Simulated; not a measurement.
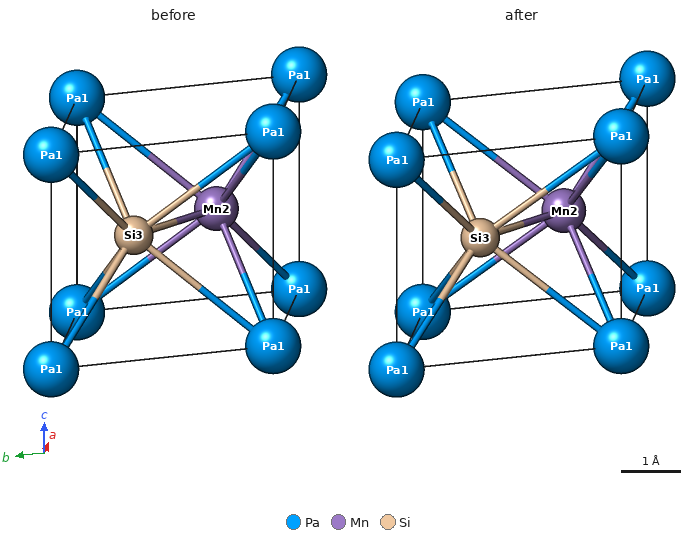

The structure of crystalline PaMnSi (built on the BaPtSb type) (coarse preliminary run) before (left) and after (right) a relaxation, at one scale.

A ball-and-stick model of the cell of the calculation, seen from a free direction.

Case: volume 18.558 Å^3/atom.

Computed with an electronic-structure code, DFT LDA, scalar-relativistic, plane waves, PAW. Settings: plane-wave cutoff 420 eV; k-point mesh 6 × 6 × 4; occupations gaussian; smearing width 0.05 eV; collinear spin; cell relaxed at fixed volume; force threshold 0.04 eV/Å; at most 40 steps.

### What changed between the two?

Over 2 accepted moves (3 points after the start) the energy falls by 2.2 meV per atom. All forces vanish by symmetry, so only the cell relaxes. Pressure: −11.07 GPa at the start and −11.78 GPa at the end. The SCF was repeated once at an unchanged geometry on a basis and grid sized afresh for the cell, which shifted the energy by less than 0.05 meV per atom at most. The atoms keep their places relative to the cell (all moves are under 0.005 Å). The drawn cell changes at constant volume: a = b 4.135 → 4.182 Å (+1.1 %), c 3.759 → 3.675 Å (−2.2 %). Near-neighbour distances that change, for instance: Mn2–Si3 2.388 → 2.415 Å, Pa1–Mn2 3.039 → 3.034 Å, Pa1–Si3 3.039 → 3.034 Å. The space group stays P-6m2 (No. 187).

Limits of the set-up: the k-point mesh is coarse for a cell with partly filled bands.

The LDA fixed-volume relaxation behind this (3 atoms in its input) took 18 s of wall time on 4 threads (processor not recorded). The program was a development build.
